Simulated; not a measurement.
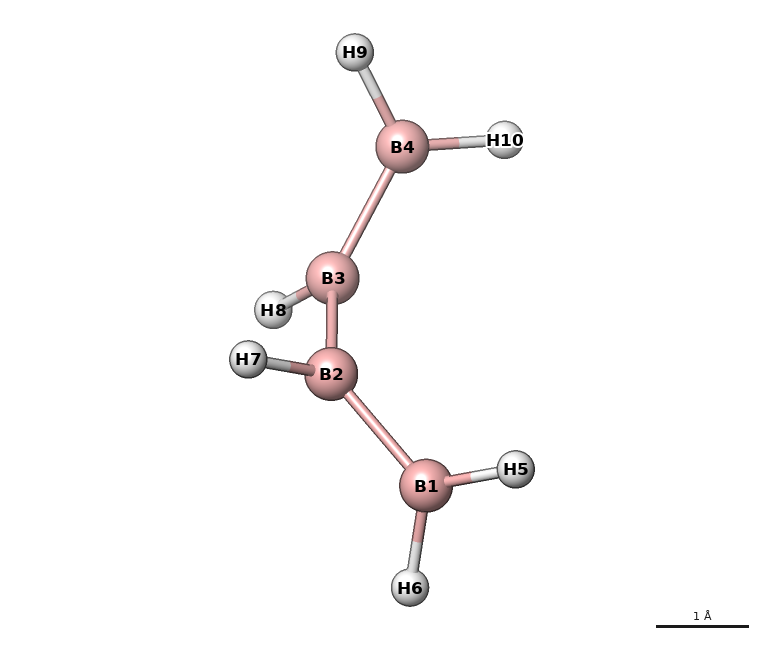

Orthographic view with a scale bar. The geometry was computed by an optimisation with PBE0-D4/def2-TZVP. No frequency run is at hand to confirm it as a minimum.

Write Cartesian coordinates in Å in the frame of the picture: x to the right, y up, z towards the viewer, origin at the mean of the atomic positions.

```xyz
10
B4H6
B    0.50  -1.80   0.87
B   -0.53  -0.59   0.56
B   -0.52   0.46  -0.68
B    0.24   1.89  -0.79
H    1.48  -1.62   1.55
H    0.33  -2.91   0.46
H   -1.43  -0.43   1.35
H   -1.16   0.11  -1.64
H   -0.27   2.92  -0.45
H    1.36   1.97  -1.23
```

Time and hardware: a run of the PBE0-D4/def2-TZVP calculation behind this (10 atoms in its input) took 27 s (wall time) on 2 threads of Arm Neoverse V2. The host was shared, and the program was a development build.
